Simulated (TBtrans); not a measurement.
# Alkanedithiol-4 between adatoms on two Pt(111) faces, 3 x 3 cell: one junction, two ways to compute it

The conductance of alkanedithiol-4 between adatoms on two Pt(111) faces, 3 x 3 cell, counted for one cell of the surface net, at zero bias, for electrons of each energy, on one geometry (PBE, SIESTA), by DZP basis; SZP basis. SZ, SZP and DZP are atomic-orbital bases of growing size. The atoms stand where they were built, without relaxation. Spin–orbit coupling is left out. Both spins are treated alike.

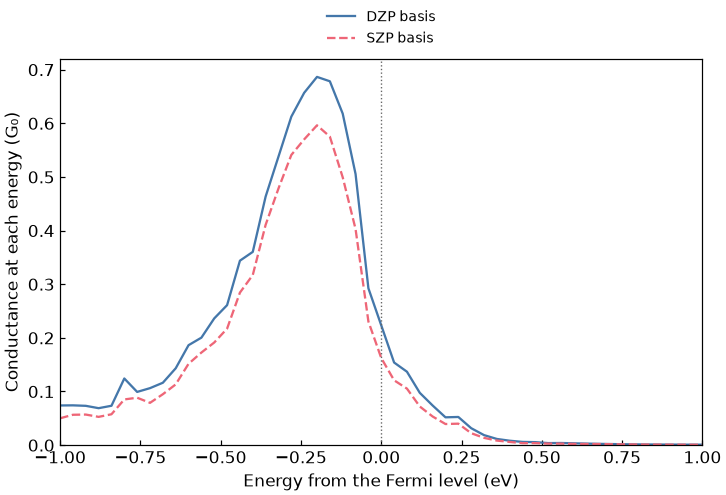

| run | conductance at the Fermi level (G₀ = 2e²/h) |
| --- | --- |
| DZP basis | 0.223 |
| SZP basis | 0.162 |

At the Fermi level the largest conductance, 0.223 G₀ (DZP basis), is 1.4 times the smallest, 0.162 G₀ (SZP basis). Over the whole window the curves differ from the first one by 0.04 (root mean square). The largest difference from the first one anywhere in the window is 0.12 G₀.

Measured cost of this study's runs, whether or not they are used above (TBtrans, transmission, PBE, H4Pt37C2S, 88 atoms, k-mesh 4×4×2, transverse mesh 4×4), all on 4 MPI ranks of Arm Neoverse V1, shared host:

| basis | wall time |
| --- | --- |
| DZP | 30 min |
| SZP | 9.6 min |

Each time is that of one step. Some steps read the files of earlier runs, which need not all be listed here.
